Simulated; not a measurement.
# Where Ca sits on Nb(100)

Ca atoms on one face of a Nb(100) slab of five planes, one for every nine atoms of the outermost plane. The atoms were relaxed with PBE. Deeper planes are drawn paler.

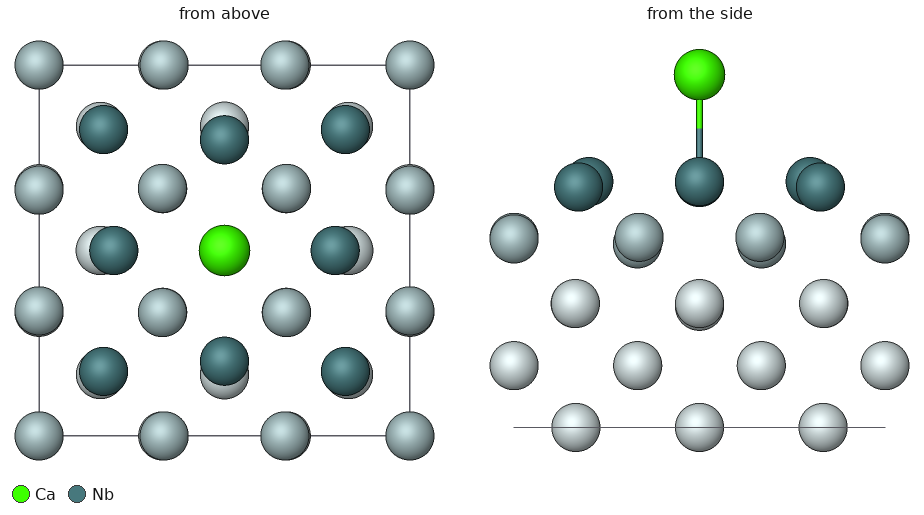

Each Ca sits on top of one atom, 2.92 Å above the outermost plane of Nb, with Ca–Nb distances of 2.88 Å. Whether another site would be lower in energy isn't told by this run.

The run (relaxation of atoms, PBE, CaNb45, 46 atoms, k-mesh 3×3×1, cutoff 420 eV) took 29 min on 4 threads of Arm Neoverse V1, shared host.
